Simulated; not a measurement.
C2H6Cl2FGa: molecular dynamics (part 1 of 4)

System: C2H6Cl2FGa.
Method: RKS PBE/def2-SVP.

It belongs to a series of runs on one base structure; here: dynamics from the highest image of the converged band.

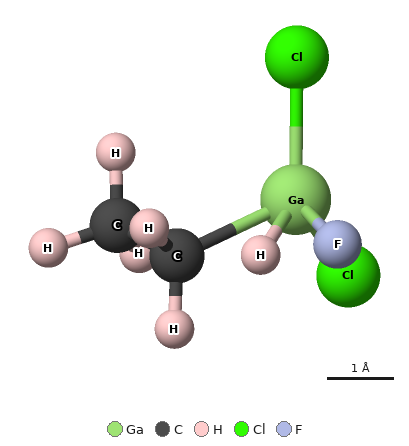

The starting structure (ball-and-stick view, seen at a tilt). Sticks mark near contacts.

Input file
```yaml
crystal:
  periodic: [false, false, false]
  atoms:
    - { symbol: Ga, position_ang: [-0.108944, -0.225383, 0.252574] }
    - { symbol: C, position_ang: [0.103972, -0.171746, 2.40672] }
    - { symbol: H, position_ang: [-0.787036, -0.472796, 2.997904] }
    - { symbol: H, position_ang: [1.005194, -0.613933, 2.885728] }
    - { symbol: C, position_ang: [0.238985, 1.376737, 2.464482] }
    - { symbol: H, position_ang: [0.344514, 1.709802, 3.516583] }
    - { symbol: H, position_ang: [1.128572, 1.737812, 1.909892] }
    - { symbol: H, position_ang: [-0.653745, 1.884793, 2.045937] }
    - { symbol: Cl, position_ang: [1.679326, 0.316956, -0.819965] }
    - { symbol: Cl, position_ang: [-2.053072, 0.403701, -0.427451] }
    - { symbol: F, position_ang: [-0.085677, -2.151254, 0.730357] }
    - { symbol: H, position_ang: [0.026713, -1.378988, 1.641741] }
basis:
  gaussian: { orbitals: def2-SVP }
hamiltonian:
  xc: pbe
md:
  timestep: 0.5
  n_steps: 200
  ensemble: nve
  temperature: 300.0
  initial_velocities: maxwell_boltzmann
  seed: 7968
```

Launched with:
```bash
dft run input.yaml --threads 4 --pin off --max-ram 5120MiB --backend cpu --events-out ev --progress --plain --runs-dir out
```

The program's output
```
Engine: dft, x86_64-unknown-linux-gnu
Functional definition: PBE
  parameter kappa = 0.804
  parameter beta = 0.06672455060314922
  exchange = pbe_x(kappa = kappa, mu = beta*pi^2/3)
  correlation = pbe_c(beta = beta)
1557 factors; their error is unknown
mean field evaluation 1: about -82262.6986 eV, gradient 6.9e1 eV
mean field evaluation 2: about -82242.6274 eV, gradient 1.1e2 eV
mean field evaluation 4: about -82272.7801 eV, gradient 4.7e0 eV
mean field evaluation 8: about -82272.8377 eV, gradient 2.4e-1 eV
mean field evaluation 16: about -82272.7582 eV, gradient 3.8e-4 eV
mean field -82272.75823591 eV, -3023.4680986911 hartree, gradient 3.6e-5 eV, S^2 0.000000; 0 other end points of the search recorded, 0 dependent functions left out
the calculation of the forces begins
reference -82272.75827711 eV, -3023.4681002051 hartree; 46, 46 occupied and 94, 94 virtual orbitals, 1557 factors
md step     0: t =     0.00 fs  T =   300.0 K  F+E_penalty+E_count = -82272.75823591 eV  E_kin = 0.387780 eV  conserved = -82272.37045591 eV  (29 SCF iters)
these checks for a lower state are left out or cut short: starts, cluster_reference, orbital_swaps, neighbouring_geometries, increment
1557 factors; their error is unknown
mean field -82272.74981081 eV, -3023.4677890744 hartree, gradient 1.9e-5 eV, S^2 0.000000; 0 other end points of the search recorded, 0 dependent functions left out
the calculation of the forces begins
reference -82272.74985203 eV, -3023.4677905892 hartree; 46, 46 occupied and 94, 94 virtual orbitals, 1557 factors
md step     1: t =     0.50 fs  T =   293.6 K  F+E_penalty+E_count = -82272.74981081 eV  E_kin = 0.379560 eV  conserved = -82272.37025110 eV  (32 SCF iters)
[... from here on the SCF iterations and repeated set-up lines of each step are left out, up to the last step ...]
md step     2: t =     1.00 fs  T =   275.6 K  F+E_penalty+E_count = -82272.72607047 eV  E_kin = 0.356225 eV  conserved = -82272.36984544 eV  (32 SCF iters)
md step     3: t =     1.50 fs  T =   250.5 K  F+E_penalty+E_count = -82272.69319579 eV  E_kin = 0.323827 eV  conserved = -82272.36936856 eV  (32 SCF iters)
md step     4: t =     2.00 fs  T =   224.1 K  F+E_penalty+E_count = -82272.65861999 eV  E_kin = 0.289686 eV  conserved = -82272.36893433 eV  (32 SCF iters)
md step     5: t =     2.50 fs  T =   201.6 K  F+E_penalty+E_count = -82272.62920349 eV  E_kin = 0.260579 eV  conserved = -82272.36862427 eV  (31 SCF iters)
md step     6: t =     3.00 fs  T =   186.8 K  F+E_penalty+E_count = -82272.60989112 eV  E_kin = 0.241406 eV  conserved = -82272.36848529 eV  (31 SCF iters)
md step     7: t =     3.50 fs  T =   181.3 K  F+E_penalty+E_count = -82272.60292885 eV  E_kin = 0.234398 eV  conserved = -82272.36853091 eV  (31 SCF iters)
md step     8: t =     4.00 fs  T =   184.8 K  F+E_penalty+E_count = -82272.60762623 eV  E_kin = 0.238880 eV  conserved = -82272.36874607 eV  (32 SCF iters)
md step     9: t =     4.50 fs  T =   194.6 K  F+E_penalty+E_count = -82272.62060852 eV  E_kin = 0.251520 eV  conserved = -82272.36908889 eV  (32 SCF iters)
md step    10: t =     5.00 fs  T =   206.6 K  F+E_penalty+E_count = -82272.63651797 eV  E_kin = 0.267026 eV  conserved = -82272.36949184 eV  (32 SCF iters)
md step    11: t =     5.50 fs  T =   216.1 K  F+E_penalty+E_count = -82272.64914499 eV  E_kin = 0.279284 eV  conserved = -82272.36986059 eV  (32 SCF iters)
md step    12: t =     6.00 fs  T =   218.9 K  F+E_penalty+E_count = -82272.65297209 eV  E_kin = 0.282893 eV  conserved = -82272.37007944 eV  (32 SCF iters)
md step    13: t =     6.50 fs  T =   212.7 K  F+E_penalty+E_count = -82272.64499275 eV  E_kin = 0.274954 eV  conserved = -82272.37003859 eV  (32 SCF iters)
md step    14: t =     7.00 fs  T =   198.6 K  F+E_penalty+E_count = -82272.62635813 eV  E_kin = 0.256672 eV  conserved = -82272.36968607 eV  (32 SCF iters)
md step    15: t =     7.50 fs  T =   181.0 K  F+E_penalty+E_count = -82272.60303434 eV  E_kin = 0.233941 eV  conserved = -82272.36909318 eV  (32 SCF iters)
md step    16: t =     8.00 fs  T =   167.2 K  F+E_penalty+E_count = -82272.58455392 eV  E_kin = 0.216079 eV  conserved = -82272.36847499 eV  (32 SCF iters)
md step    17: t =     8.50 fs  T =   164.4 K  F+E_penalty+E_count = -82272.58063970 eV  E_kin = 0.212525 eV  conserved = -82272.36811439 eV  (32 SCF iters)
md step    18: t =     9.00 fs  T =   176.9 K  F+E_penalty+E_count = -82272.59691103 eV  E_kin = 0.228708 eV  conserved = -82272.36820266 eV  (30 SCF iters)
md step    19: t =     9.50 fs  T =   203.7 K  F+E_penalty+E_count = -82272.63203289 eV  E_kin = 0.263323 eV  conserved = -82272.36870981 eV  (32 SCF iters)
md step    20: t =    10.00 fs  T =   238.9 K  F+E_penalty+E_count = -82272.67816769 eV  E_kin = 0.308765 eV  conserved = -82272.36940300 eV  (32 SCF iters)
md step    21: t =    10.50 fs  T =   274.2 K  F+E_penalty+E_count = -82272.72446653 eV  E_kin = 0.354471 eV  conserved = -82272.36999528 eV  (32 SCF iters)
md step    22: t =    11.00 fs  T =   302.6 K  F+E_penalty+E_count = -82272.76144728 eV  E_kin = 0.391152 eV  conserved = -82272.37029550 eV  (32 SCF iters)
md step    23: t =    11.50 fs  T =   320.1 K  F+E_penalty+E_count = -82272.78402255 eV  E_kin = 0.413759 eV  conserved = -82272.37026324 eV  (31 SCF iters)
md step    24: t =    12.00 fs  T =   326.7 K  F+E_penalty+E_count = -82272.79227760 eV  E_kin = 0.422304 eV  conserved = -82272.36997353 eV  (33 SCF iters)
md step    25: t =    12.50 fs  T =   325.6 K  F+E_penalty+E_count = -82272.79043354 eV  E_kin = 0.420883 eV  conserved = -82272.36955086 eV  (33 SCF iters)
md step    26: t =    13.00 fs  T =   321.7 K  F+E_penalty+E_count = -82272.78494951 eV  E_kin = 0.415830 eV  conserved = -82272.36911940 eV  (33 SCF iters)
md step    27: t =    13.50 fs  T =   320.1 K  F+E_penalty+E_count = -82272.78256051 eV  E_kin = 0.413785 eV  conserved = -82272.36877567 eV  (33 SCF iters)
md step    28: t =    14.00 fs  T =   325.0 K  F+E_penalty+E_count = -82272.78870441 eV  E_kin = 0.420124 eV  conserved = -82272.36858056 eV  (33 SCF iters)
md step    29: t =    14.50 fs  T =   338.8 K  F+E_penalty+E_count = -82272.80650350 eV  E_kin = 0.437943 eV  conserved = -82272.36856045 eV  (32 SCF iters)
md step    30: t =    15.00 fs  T =   361.7 K  F+E_penalty+E_count = -82272.83630414 eV  E_kin = 0.467591 eV  conserved = -82272.36871276 eV  (32 SCF iters)
md step    31: t =    15.50 fs  T =   392.0 K  F+E_penalty+E_count = -82272.87570207 eV  E_kin = 0.506690 eV  conserved = -82272.36901167 eV  (32 SCF iters)
md step    32: t =    16.00 fs  T =   425.9 K  F+E_penalty+E_count = -82272.91997765 eV  E_kin = 0.550569 eV  conserved = -82272.36940832 eV  (32 SCF iters)
md step    33: t =    16.50 fs  T =   458.8 K  F+E_penalty+E_count = -82272.96292279 eV  E_kin = 0.593095 eV  conserved = -82272.36982732 eV  (32 SCF iters)
md step    34: t =    17.00 fs  T =   485.8 K  F+E_penalty+E_count = -82272.99809221 eV  E_kin = 0.627927 eV  conserved = -82272.37016516 eV  (32 SCF iters)
md step    35: t =    17.50 fs  T =   503.0 K  F+E_penalty+E_count = -82273.02046804 eV  E_kin = 0.650166 eV  conserved = -82272.37030204 eV  (32 SCF iters)
md step    36: t =    18.00 fs  T =   509.2 K  F+E_penalty+E_count = -82273.02830121 eV  E_kin = 0.658158 eV  conserved = -82272.37014290 eV  (32 SCF iters)
md step    37: t =    18.50 fs  T =   506.6 K  F+E_penalty+E_count = -82273.02448597 eV  E_kin = 0.654804 eV  conserved = -82272.36968168 eV  (30 SCF iters)
md step    38: t =    19.00 fs  T =   500.9 K  F+E_penalty+E_count = -82273.01650261 eV  E_kin = 0.647449 eV  conserved = -82272.36905411 eV  (33 SCF iters)
md step    39: t =    19.50 fs  T =   499.5 K  F+E_penalty+E_count = -82273.01420541 eV  E_kin = 0.645685 eV  conserved = -82272.36852016 eV  (32 SCF iters)
md step    40: t =    20.00 fs  T =   508.7 K  F+E_penalty+E_count = -82273.02584801 eV  E_kin = 0.657513 eV  conserved = -82272.36833481 eV  (32 SCF iters)
md step    41: t =    20.50 fs  T =   530.5 K  F+E_penalty+E_count = -82273.05425427 eV  E_kin = 0.685665 eV  conserved = -82272.36858889 eV  (32 SCF iters)
md step    42: t =    21.00 fs  T =   561.9 K  F+E_penalty+E_count = -82273.09546937 eV  E_kin = 0.726324 eV  conserved = -82272.36914582 eV  (32 SCF iters)
md step    43: t =    21.50 fs  T =   596.5 K  F+E_penalty+E_count = -82273.14079134 eV  E_kin = 0.771056 eV  conserved = -82272.36973582 eV  (32 SCF iters)
md step    44: t =    22.00 fs  T =   627.2 K  F+E_penalty+E_count = -82273.18083019 eV  E_kin = 0.810710 eV  conserved = -82272.37012048 eV  (32 SCF iters)
md step    45: t =    22.50 fs  T =   649.1 K  F+E_penalty+E_count = -82273.20920182 eV  E_kin = 0.839006 eV  conserved = -82272.37019552 eV  (32 SCF iters)
md step    46: t =    23.00 fs  T =   660.9 K  F+E_penalty+E_count = -82273.22426180 eV  E_kin = 0.854269 eV  conserved = -82272.36999269 eV  (32 SCF iters)
md step    47: t =    23.50 fs  T =   664.7 K  F+E_penalty+E_count = -82273.22875868 eV  E_kin = 0.859137 eV  conserved = -82272.36962204 eV  (32 SCF iters)
md step    48: t =    24.00 fs  T =   664.6 K  F+E_penalty+E_count = -82273.22821659 eV  E_kin = 0.859008 eV  conserved = -82272.36920903 eV  (32 SCF iters)
md step    49: t =    24.50 fs  T =   665.4 K  F+E_penalty+E_count = -82273.22898310 eV  E_kin = 0.860126 eV  conserved = -82272.36885745 eV  (32 SCF iters)
md step    50: t =    25.00 fs  T =   671.5 K  F+E_penalty+E_count = -82273.23656088 eV  E_kin = 0.867926 eV  conserved = -82272.36863485 eV  (32 SCF iters)
md step    51: t =    25.50 fs  T =   685.4 K  F+E_penalty+E_count = -82273.25449107 eV  E_kin = 0.885919 eV  conserved = -82272.36857170 eV  (32 SCF iters)
md step    52: t =    26.00 fs  T =   708.0 K  F+E_penalty+E_count = -82273.28381477 eV  E_kin = 0.915145 eV  conserved = -82272.36866981 eV  (31 SCF iters)
md step    53: t =    26.50 fs  T =   738.1 K  F+E_penalty+E_count = -82273.32301279 eV  E_kin = 0.954103 eV  conserved = -82272.36890956 eV  (32 SCF iters)
md step    54: t =    27.00 fs  T =   772.9 K  F+E_penalty+E_count = -82273.36831970 eV  E_kin = 0.999068 eV  conserved = -82272.36925192 eV  (31 SCF iters)
md step    55: t =    27.50 fs  T =   808.2 K  F+E_penalty+E_count = -82273.41437364 eV  E_kin = 1.044738 eV  conserved = -82272.36963577 eV  (31 SCF iters)
md step    56: t =    28.00 fs  T =   839.6 K  F+E_penalty+E_count = -82273.45523292 eV  E_kin = 1.085260 eV  conserved = -82272.36997339 eV  (30 SCF iters)
md step    57: t =    28.50 fs  T =   863.1 K  F+E_penalty+E_count = -82273.48578498 eV  E_kin = 1.115626 eV  conserved = -82272.37015910 eV  (31 SCF iters)
md step    58: t =    29.00 fs  T =   876.8 K  F+E_penalty+E_count = -82273.50338702 eV  E_kin = 1.133289 eV  conserved = -82272.37009834 eV  (31 SCF iters)
md step    59: t =    29.50 fs  T =   881.5 K  F+E_penalty+E_count = -82273.50924410 eV  E_kin = 1.139479 eV  conserved = -82272.36976550 eV  (31 SCF iters)
md step    60: t =    30.00 fs  T =   881.5 K  F+E_penalty+E_count = -82273.50868840 eV  E_kin = 1.139433 eV  conserved = -82272.36925543 eV  (31 SCF iters)
md step    61: t =    30.50 fs  T =   882.6 K  F+E_penalty+E_count = -82273.50963334 eV  E_kin = 1.140853 eV  conserved = -82272.36878040 eV  (31 SCF iters)
md step    62: t =    31.00 fs  T =   890.3 K  F+E_penalty+E_count = -82273.51933178 eV  E_kin = 1.150757 eV  conserved = -82272.36857491 eV  (31 SCF iters)
md step    63: t =    31.50 fs  T =   906.8 K  F+E_penalty+E_count = -82273.54088198 eV  E_kin = 1.172129 eV  conserved = -82272.36875330 eV  (31 SCF iters)
md step    64: t =    32.00 fs  T =   930.2 K  F+E_penalty+E_count = -82273.57155351 eV  E_kin = 1.202322 eV  conserved = -82272.36923102 eV  (32 SCF iters)
md step    65: t =    32.50 fs  T =   954.9 K  F+E_penalty+E_count = -82273.60404420 eV  E_kin = 1.234261 eV  conserved = -82272.36978332 eV  (32 SCF iters)
md step    66: t =    33.00 fs  T =   974.5 K  F+E_penalty+E_count = -82273.62983956 eV  E_kin = 1.259656 eV  conserved = -82272.37018341 eV  (32 SCF iters)
md step    67: t =    33.50 fs  T =   984.3 K  F+E_penalty+E_count = -82273.64266662 eV  E_kin = 1.272356 eV  conserved = -82272.37031013 eV  (32 SCF iters)
md step    68: t =    34.00 fs  T =   982.7 K  F+E_penalty+E_count = -82273.64042819 eV  E_kin = 1.270261 eV  conserved = -82272.37016699 eV  (32 SCF iters)
md step    69: t =    34.50 fs  T =   971.2 K  F+E_penalty+E_count = -82273.62524705 eV  E_kin = 1.255406 eV  conserved = -82272.36984086 eV  (32 SCF iters)
md step    70: t =    35.00 fs  T =   953.7 K  F+E_penalty+E_count = -82273.60219089 eV  E_kin = 1.232745 eV  conserved = -82272.36944564 eV  (32 SCF iters)
md step    71: t =    35.50 fs  T =   934.9 K  F+E_penalty+E_count = -82273.57751287 eV  E_kin = 1.208431 eV  conserved = -82272.36908194 eV  (32 SCF iters)
md step    72: t =    36.00 fs  T =   919.3 K  F+E_penalty+E_count = -82273.55704538 eV  E_kin = 1.188227 eV  conserved = -82272.36881856 eV  (32 SCF iters)
md step    73: t =    36.50 fs  T =   910.1 K  F+E_penalty+E_count = -82273.54506817 eV  E_kin = 1.176378 eV  conserved = -82272.36868994 eV  (31 SCF iters)
md step    74: t =    37.00 fs  T =   909.0 K  F+E_penalty+E_count = -82273.54371094 eV  E_kin = 1.175006 eV  conserved = -82272.36870500 eV  (31 SCF iters)
md step    75: t =    37.50 fs  T =   915.9 K  F+E_penalty+E_count = -82273.55278730 eV  E_kin = 1.183934 eV  conserved = -82272.36885375 eV  (31 SCF iters)
md step    76: t =    38.00 fs  T =   929.0 K  F+E_penalty+E_count = -82273.56993961 eV  E_kin = 1.200825 eV  conserved = -82272.36911427 eV  (30 SCF iters)
md step    77: t =    38.50 fs  T =   945.1 K  F+E_penalty+E_count = -82273.59102557 eV  E_kin = 1.221578 eV  conserved = -82272.36944736 eV  (32 SCF iters)
md step    78: t =    39.00 fs  T =   960.1 K  F+E_penalty+E_count = -82273.61080092 eV  E_kin = 1.241013 eV  conserved = -82272.36978836 eV  (32 SCF iters)
md step    79: t =    39.50 fs  T =   970.1 K  F+E_penalty+E_count = -82273.62399653 eV  E_kin = 1.253952 eV  conserved = -82272.37004461 eV  (32 SCF iters)
md step    80: t =    40.00 fs  T =   972.2 K  F+E_penalty+E_count = -82273.62679308 eV  E_kin = 1.256682 eV  conserved = -82272.37011145 eV  (32 SCF iters)
md step    81: t =    40.50 fs  T =   965.9 K  F+E_penalty+E_count = -82273.61841113 eV  E_kin = 1.248495 eV  conserved = -82272.36991576 eV  (31 SCF iters)
md step    82: t =    41.00 fs  T =   953.6 K  F+E_penalty+E_count = -82273.60214050 eV  E_kin = 1.232665 eV  conserved = -82272.36947589 eV  (32 SCF iters)
md step    83: t =    41.50 fs  T =   940.7 K  F+E_penalty+E_count = -82273.58493529 eV  E_kin = 1.215998 eV  conserved = -82272.36893698 eV  (32 SCF iters)
md step    84: t =    42.00 fs  T =   933.5 K  F+E_penalty+E_count = -82273.57511994 eV  E_kin = 1.206589 eV  conserved = -82272.36853115 eV  (30 SCF iters)
md step    85: t =    42.50 fs  T =   936.4 K  F+E_penalty+E_count = -82273.57887635 eV  E_kin = 1.210421 eV  conserved = -82272.36845495 eV  (31 SCF iters)
md step    86: t =    43.00 fs  T =   950.5 K  F+E_penalty+E_count = -82273.59731566 eV  E_kin = 1.228569 eV  conserved = -82272.36874684 eV  (30 SCF iters)
md step    87: t =    43.50 fs  T =   972.2 K  F+E_penalty+E_count = -82273.62590488 eV  E_kin = 1.256639 eV  conserved = -82272.36926555 eV  (32 SCF iters)
md step    88: t =    44.00 fs  T =   995.5 K  F+E_penalty+E_count = -82273.65656592 eV  E_kin = 1.286781 eV  conserved = -82272.36978462 eV  (32 SCF iters)
md step    89: t =    44.50 fs  T =  1014.2 K  F+E_penalty+E_count = -82273.68109609 eV  E_kin = 1.310979 eV  conserved = -82272.37011722 eV  (32 SCF iters)
md step    90: t =    45.00 fs  T =  1024.2 K  F+E_penalty+E_count = -82273.69406668 eV  E_kin = 1.323882 eV  conserved = -82272.37018512 eV  (32 SCF iters)
md step    91: t =    45.50 fs  T =  1024.4 K  F+E_penalty+E_count = -82273.69411607 eV  E_kin = 1.324100 eV  conserved = -82272.37001593 eV  (32 SCF iters)
md step    92: t =    46.00 fs  T =  1016.5 K  F+E_penalty+E_count = -82273.68362238 eV  E_kin = 1.313924 eV  conserved = -82272.36969860 eV  (32 SCF iters)
md step    93: t =    46.50 fs  T =  1004.2 K  F+E_penalty+E_count = -82273.66738043 eV  E_kin = 1.298044 eV  conserved = -82272.36933643 eV  (32 SCF iters)
md step    94: t =    47.00 fs  T =   991.8 K  F+E_penalty+E_count = -82273.65099836 eV  E_kin = 1.281983 eV  conserved = -82272.36901510 eV  (32 SCF iters)
md step    95: t =    47.50 fs  T =   983.1 K  F+E_penalty+E_count = -82273.63952134 eV  E_kin = 1.270730 eV  conserved = -82272.36879111 eV  (30 SCF iters)
md step    96: t =    48.00 fs  T =   980.8 K  F+E_penalty+E_count = -82273.63649635 eV  E_kin = 1.267803 eV  conserved = -82272.36869293 eV  (31 SCF iters)
md step    97: t =    48.50 fs  T =   986.2 K  F+E_penalty+E_count = -82273.64347239 eV  E_kin = 1.274742 eV  conserved = -82272.36873058 eV  (32 SCF iters)
md step    98: t =    49.00 fs  T =   998.7 K  F+E_penalty+E_count = -82273.65982414 eV  E_kin = 1.290924 eV  conserved = -82272.36890030 eV  (32 SCF iters)
md step    99: t =    49.50 fs  T =  1016.3 K  F+E_penalty+E_count = -82273.68282695 eV  E_kin = 1.313644 eV  conserved = -82272.36918260 eV  (32 SCF iters)
md step   100: t =    50.00 fs  T =  1035.5 K  F+E_penalty+E_count = -82273.70801252 eV  E_kin = 1.338479 eV  conserved = -82272.36953367 eV  (32 SCF iters)
md step   101: t =    50.50 fs  T =  1052.2 K  F+E_penalty+E_count = -82273.72992217 eV  E_kin = 1.360045 eV  conserved = -82272.36987686 eV  (32 SCF iters)
md step   102: t =    51.00 fs  T =  1062.4 K  F+E_penalty+E_count = -82273.74335692 eV  E_kin = 1.373250 eV  conserved = -82272.37010658 eV  (32 SCF iters)
md step   103: t =    51.50 fs  T =  1063.7 K  F+E_penalty+E_count = -82273.74502977 eV  E_kin = 1.374914 eV  conserved = -82272.37011557 eV  (32 SCF iters)
md step   104: t =    52.00 fs  T =  1056.3 K  F+E_penalty+E_count = -82273.73516477 eV  E_kin = 1.365315 eV  conserved = -82272.36984949 eV  (32 SCF iters)
md step   105: t =    52.50 fs  T =  1043.5 K  F+E_penalty+E_count = -82273.71821621 eV  E_kin = 1.348850 eV  conserved = -82272.36936590 eV  (32 SCF iters)
md step   106: t =    53.00 fs  T =  1031.3 K  F+E_penalty+E_count = -82273.70187613 eV  E_kin = 1.333031 eV  conserved = -82272.36884537 eV  (32 SCF iters)
md step   107: t =    53.50 fs  T =  1025.6 K  F+E_penalty+E_count = -82273.69426589 eV  E_kin = 1.325747 eV  conserved = -82272.36851843 eV  (32 SCF iters)
```

Timing: the PBE/def2-SVP dynamics run behind this (12 atoms in its input) took 3 min on 4 threads of Intel Xeon 6975P-C (Granite Rapids), with a peak memory of 0.24 GiB. The host was shared with other jobs. The program was a development build.
